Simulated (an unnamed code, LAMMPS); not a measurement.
# Glassy 72SiO2-23Al2O3-3MgO-3K2O (mol %) (134 atoms): support functions against a reference, part 3 of 3

Wanted: errors and times of a linear-scaling basis for glassy 72SiO2-23Al2O3-3MgO-3K2O (mol %) (134 atoms). A setting counts as converged where the r.m.s. difference of forces stays under 1 % of the r.m.s. force.

unnamed code; Kohn-Sham DFT, PBE, PAW (set soft_2), plane waves.

The cell: 28 Si, 18 Al, 1 Mg, 2 K and 85 O. The quench rate of 25 K/ps is many orders above laboratory rates. The starting topology of bonds comes from the classical model. Only the Γ point is sampled, in a cell whose shortest periodic width is 12 Å.

So far. Step 9 (A run with a doubtful setting): The fault in the input: a grid far too coarse (support_functions.spacing = 0.6). The fix is to leave the spacing at the level's default. Step 10 (Other settings): Forces differ from the reference by 324 meV/Å r.m.s., 44 % of their size; the pressure by +8.4 GPa and the gap by -0.99 eV. The model changes along with numerical settings, so these numbers mix the two.

## (12) The reference in detail

With the settings judged, the reference run is read for its physics.

Length of the force by element:

| element | coordination | atoms | mean length of the force (eV/Å) | spread | least | most |
| --- | --- | --- | --- | --- | --- | --- |
| Al | all | 18 | 1.09 | 0.274 | 0.613 | 1.52 |
| K | all | 2 | 0.345 | 0.102 | 0.243 | 0.447 |
| Mg | all | 1 | 0.141 | 0 | 0.141 | 0.141 |
| O | all | 85 | 1.16 | 0.369 | 0.320 | 1.95 |
| Si | all | 28 | 1.54 | 0.485 | 0.464 | 2.55 |

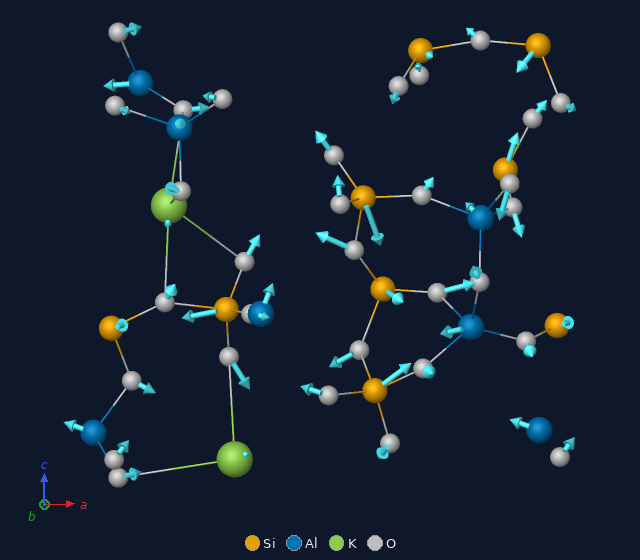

Forces as arrows; the longest in the cell is 2.55 eV/Å. Drawn is a slice 4 Å thick, seen along the normal of the ac plane. Bonds to atoms that aren't drawn are left out.

Löwdin charges by element (they lack the spilled electrons, 0.060 e an atom on average):

| element | coordination | atoms | mean charge (e) | spread | least | most |
| --- | --- | --- | --- | --- | --- | --- |
| Al | all | 18 | 1.39 | 0.0266 | 1.32 | 1.42 |
| K | all | 2 | 0.922 | 0.0035 | 0.918 | 0.925 |
| Mg | all | 1 | 1.69 | 0 | 1.69 | 1.69 |
| O | all | 85 | -0.826 | 0.0349 | -0.939 | -0.757 |
| Si | all | 28 | 1.77 | 0.0228 | 1.73 | 1.82 |

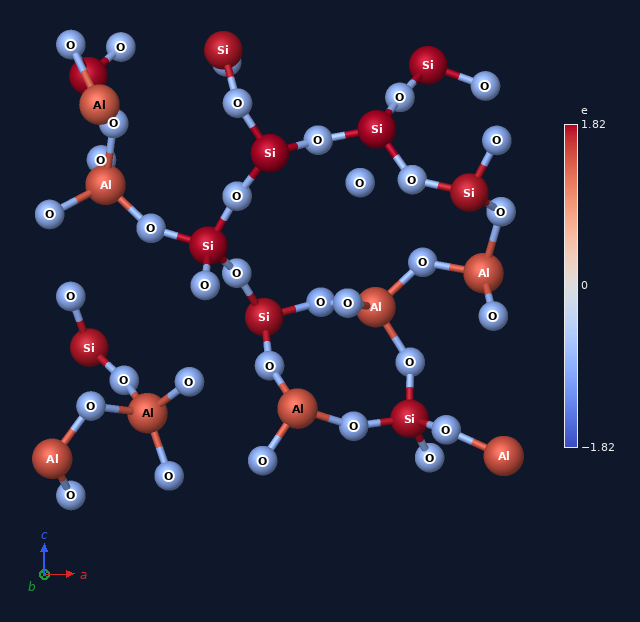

Atoms coloured by Löwdin charge. Drawn is a slice 4 Å thick, seen along the normal of the ac plane. Bonds to atoms that aren't drawn are left out.

Density of states as counts of states in windows of 1 eV (from the Fermi level), total and the larger projections:

| from (eV) | to (eV) | total | O p | Si p |
| --- | --- | --- | --- | --- |
| -14 | -13 | 6.0 | 0.1 | 0.0 |
| -13 | -12 | 0.3 | 0.2 | 0.0 |
| -12 | -11 | 11.9 | 8.1 | 0.5 |
| -11 | -10 | 16.3 | 11.3 | 1.0 |
| -10 | -9 | 28.1 | 20.5 | 2.2 |
| -9 | -8 | 43.3 | 33.3 | 5.0 |
| -8 | -7 | 53.2 | 42.3 | 5.2 |
| -7 | -6 | 58.5 | 48.6 | 4.2 |
| -6 | -5 | 73.6 | 65.5 | 2.9 |
| -5 | -4 | 87.1 | 80.7 | 2.2 |
| -4 | -3 | 88.2 | 83.6 | 1.4 |
| -3 | -2 | 47.7 | 46.0 | 0.5 |
| -2 | -1 | 2.0 | 1.9 | 0.0 |
| -1 | 1 | 0.0 | 0.0 | 0.0 |
| 1 | 2 | 1.8 | 0.1 | 0.0 |
| 2 | 3 | 2.2 | 0.2 | 0.1 |
| 3 | 4 | 10.8 | 1.0 | 1.3 |
| 4 | 5 | 22.0 | 2.0 | 3.5 |

Between -26 and -14 eV lie 176 more states.

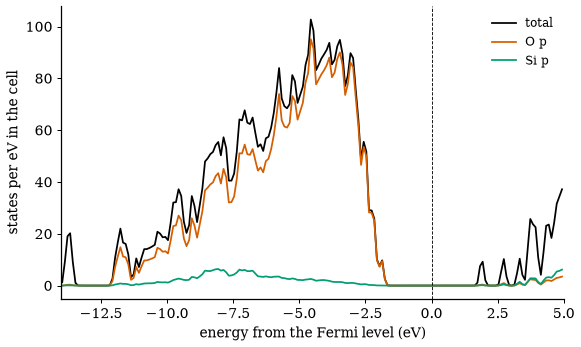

Total and projected density of states, with the broadening of the input.

The levels nearest the highest filled one (over half full), pooled over k-points and spins:

| level less the highest filled one (eV) | occupation |
| --- | --- |
| -0.546 | 2 |
| -0.426 | 2 |
| -0.374 | 2 |
| -0.292 | 2 |
| -0.254 | 2 |
| 0 | 2 |
| 3.79 | 0 |
| 4.61 | 0 |
| 5.22 | 0 |
| 5.58 | 0 |
| 5.62 | 0 |
| 5.71 | 0 |

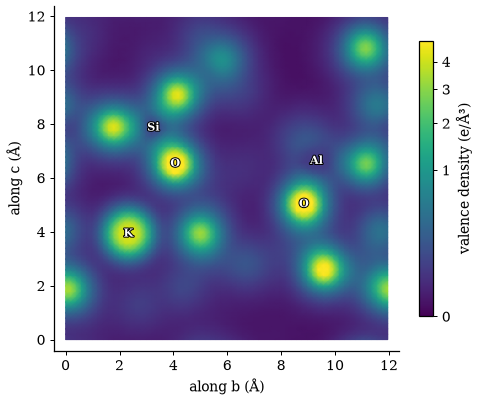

Valence density in the bc plane at fractional x = 0.289, with atoms of Si and Al and K and O within 0.2 Å of it. It is the smooth field of the valence electrons, not physical close to the nuclei. The map starts off the cell's origin, so that atoms lie inside it. The colour scale is stretched toward low values.

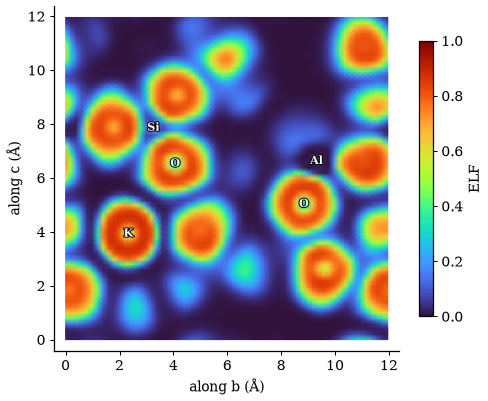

ELF in the bc plane at fractional x = 0.289, with atoms of Si and Al and K and O within 0.2 Å of it. It is the smooth field of the valence electrons, not physical close to the nuclei. The map starts off the cell's origin, so that atoms lie inside it.

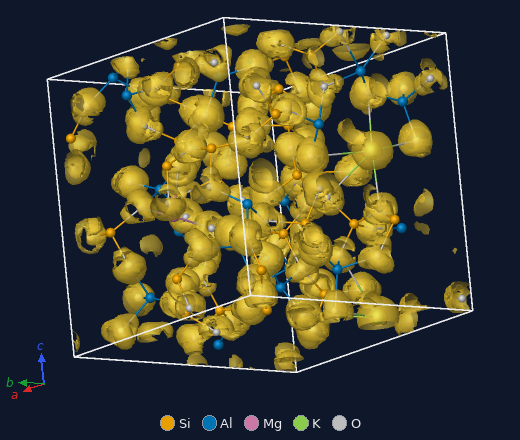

Surface of ELF = 0.81. Bonds to atoms that aren't drawn are left out.

Mean Löwdin charges: Al +1.39, K +0.92, Mg +1.69, O -0.83, Si +1.77 e (they miss 1.1 % of the electrons, so they add up to more than the cell's charge).

## (13) Distances and neighbours

These statistics describe the geometry on which the runs were made.

Density 2.66 g/cm³, 12.75 Å³ an atom.

g(r), total and by pair (bins of 0.2 Å):

| r (Å) | total | O-O | O-Si | O-Al | O-K | O-Mg | Si-Si |
| --- | --- | --- | --- | --- | --- | --- | --- |
| 1.50 | 1.83 | 0.00 | 6.90 | 0.00 | 0.00 | 0.00 | 0.00 |
| 1.70 | 2.75 | 0.00 | 5.46 | 7.68 | 0.00 | 0.00 | 0.00 |
| 1.90 | 0.44 | 0.00 | 0.00 | 2.46 | 0.00 | 2.05 | 0.00 |
| 2.10 | 0.09 | 0.00 | 0.00 | 0.31 | 0.00 | 3.62 | 0.00 |
| 2.30 | 0.00 | 0.00 | 0.00 | 0.00 | 0.00 | 0.00 | 0.00 |
| 2.50 | 0.88 | 2.14 | 0.00 | 0.07 | 0.00 | 1.30 | 0.00 |
| 2.70 | 1.58 | 3.63 | 0.08 | 0.12 | 3.31 | 0.00 | 0.00 |
| 2.90 | 0.82 | 1.42 | 0.03 | 0.31 | 1.91 | 0.94 | 0.59 |
| 3.10 | 1.20 | 0.91 | 0.32 | 0.50 | 2.48 | 0.84 | 4.15 |
| 3.30 | 0.84 | 0.68 | 0.62 | 0.95 | 0.37 | 0.74 | 0.50 |
| 3.50 | 0.68 | 0.47 | 1.01 | 1.04 | 0.31 | 0.66 | 0.00 |
| 3.70 | 0.89 | 0.59 | 1.19 | 1.50 | 1.16 | 1.72 | 0.12 |
| 3.90 | 1.09 | 0.59 | 2.02 | 1.46 | 0.52 | 1.05 | 0.34 |
| 4.10 | 1.31 | 0.74 | 2.17 | 1.60 | 1.18 | 1.41 | 0.83 |
| 4.30 | 1.25 | 0.88 | 1.63 | 1.82 | 0.64 | 1.30 | 1.88 |
| 4.50 | 0.97 | 0.90 | 1.00 | 1.01 | 1.17 | 1.16 | 1.62 |
| 4.70 | 0.95 | 1.19 | 0.55 | 0.56 | 1.64 | 1.09 | 1.40 |
| 4.90 | 1.02 | 1.51 | 0.59 | 0.50 | 1.17 | 0.00 | 0.86 |
| 5.10 | 1.08 | 1.52 | 0.66 | 0.58 | 1.22 | 0.92 | 1.27 |
| 5.30 | 0.97 | 1.26 | 0.62 | 0.79 | 0.56 | 1.42 | 1.43 |
| 5.50 | 1.02 | 1.08 | 0.92 | 0.98 | 1.46 | 1.33 | 1.04 |
| 5.70 | 0.88 | 0.84 | 0.93 | 0.90 | 0.99 | 0.24 | 0.75 |
| 5.90 | 0.93 | 0.73 | 1.18 | 1.06 | 0.79 | 1.14 | 0.80 |

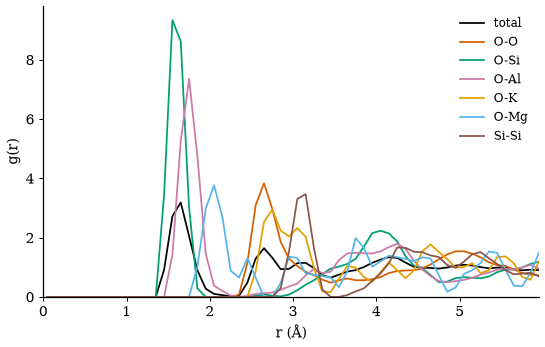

Pair distribution functions, lightly smoothed.

A closer look about Si26, which bears the longest force: 13 atoms, nearest first, numbered in the order of the input, with positions taken from that point.

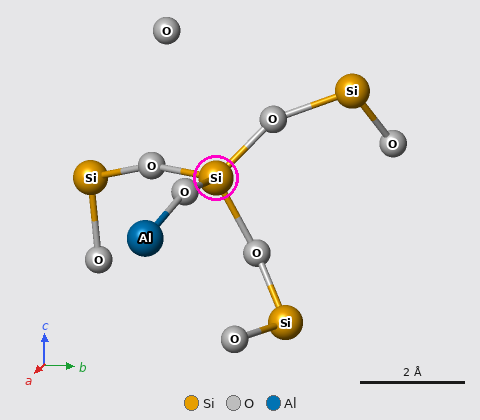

The atoms of the table, within 3.7 Å (arrows a, b, c point along x, y, z); some may hide others; the central atom is ringed.

| atom | x | y | z | distance (Å) | Löwdin charge (e) | Fx | Fy | Fz (eV/Å) |
| --- | --- | --- | --- | --- | --- | --- | --- | --- |
| Si26 | 0.00 | 0.00 | 0.00 | 0.00 | 1.79 | 0.83 | 1.01 | -2.19 |
| O79 | 1.55 | -0.26 | 0.08 | 1.57 | -0.84 | 0.39 | -0.26 | 0.66 |
| O87 | -0.72 | 0.94 | 1.06 | 1.59 | -0.79 | -0.78 | -0.42 | 1.04 |
| O68 | -0.72 | -1.43 | -0.04 | 1.60 | -0.79 | -0.07 | 0.37 | 1.09 |
| O70 | -0.19 | 0.80 | -1.47 | 1.68 | -0.80 | -1.71 | -0.44 | 0.80 |
| Si24 | 0.64 | 1.58 | -2.59 | 3.10 | 1.77 | 0.71 | -1.37 | -0.42 |
| Si1 | -1.30 | 2.36 | 1.59 | 3.13 | 1.82 | 1.23 | -0.38 | -0.41 |
| Si8 | -1.36 | -2.78 | -0.53 | 3.14 | 1.76 | -0.85 | 0.89 | -1.23 |
| Al35 | 3.10 | -0.68 | -0.51 | 3.22 | 1.40 | -0.42 | 0.32 | 0.43 |
| O132 | 0.89 | -0.84 | 3.07 | 3.31 | -0.84 | -0.18 | 0.28 | -0.63 |
| O77 | 2.05 | 0.89 | -2.64 | 3.46 | -0.85 | 1.59 | -0.46 | 0.46 |
| O85 | -1.45 | -2.60 | -2.17 | 3.68 | -0.89 | 0.92 | -0.74 | -0.45 |
| O81 | -2.13 | 3.00 | 0.40 | 3.70 | -0.80 | 0.05 | 0.27 | 0.30 |

## (14) What came out

| Item | Value |
| --- | --- |
| free energy per atom | -603.4477 eV/atom |
| pressure | 8.031 GPa |
| r.m.s. force component | 0.7429 eV/Å |
| gap (highest filled to lowest empty level) | 3.79 eV |
| wall time of the 7 DFT runs | 3.9 min |

What this shows: Against plane waves at 420 eV, the forces differ by 0.64 meV/Å (0.087 %) with support functions medium. At 134 atoms the fastest of the runs at a preset level, support functions low, takes roughly 5.3 times the time of plane waves (whose run also made extra analyses, so the like-for-like ratio is larger), in 12 SCF cycles against 9. Differences between support functions and plane waves include what basis error the plane-wave run still has. The force difference hardly changes among these support-function runs, which points to the basis of the plane-wave reference as its main source.

The highest filled and lowest empty levels differ by 3.79 eV (at Γ alone); a semilocal functional tends to put such gaps too low. In a disordered cell it changes from sample to sample, and tail or defect levels can set it.

**Limits.** The geometry was minimised with a classical potential after classical dynamics and isn't relaxed at this level: its force components are 0.74 eV/Å r.m.s. The classical run held zero pressure, yet DFT finds 8.0 GPa in this frame, which points to a density or bond lengths far off those of this functional.

Measured cost of this study's runs, whether or not they are used above (K2MgAl18Si28O85, 134 atoms), on shared hosts:

| program | run | level | k-mesh | cutoff | hardware | runs | wall time |
| --- | --- | --- | --- | --- | --- | --- | --- |
| unnamed code | SCF and DOS | PBE | 1×1×1 | 420 eV | 8 threads of AMD EPYC 9R45 (Zen 5) | 1 | 8.3 s |
| unnamed code | SCF | PBE, low-accuracy support functions | 1×1×1 | 420 eV | 8 threads of AMD EPYC 9R45 (Zen 5) | 1 | 44 s |
| unnamed code | SCF | PBE, medium-accuracy support functions | 1×1×1 | 464 eV | 8 threads of AMD EPYC 9R45 (Zen 5) | 3 | 48 to 55 s each |
| unnamed code | SCF (altered settings) | PBE, medium-accuracy support functions | 1×1×1 | 464 eV | 8 threads of AMD EPYC 9R45 (Zen 5) | 1 | 24 s |
| unnamed code | SCF and DOS (altered settings) | PBE | 1×1×1 | 349.7 eV | 8 threads of AMD EPYC 9R45 (Zen 5) | 1 | 6.7 s |

[Hosts, paths, dates, database ids (printed as entryN), source tags and the programs' standing remarks are cut or masked in the printed files.]
